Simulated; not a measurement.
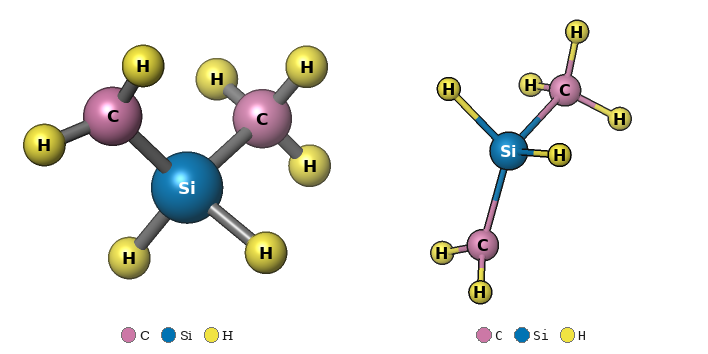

Simulated data, not a measurement (program: the program).

Two views of one molecule.

The species has charge −1 and is a spin singlet.

Description:

It has 10 atoms: 2 carbon, 7 hydrogen and 1 silicon (C2H7Si(-)). Coordination, clear cases only: 1 Si tetrahedral; 1 C tetrahedral.

Cost: a run of the PBE0-D4/def2-TZVPD calculation behind this (10 atoms in its input) took 50 s on 2 threads of Intel Xeon Platinum 8259CL. The host was shared, so the time is rough. The program was a development build.
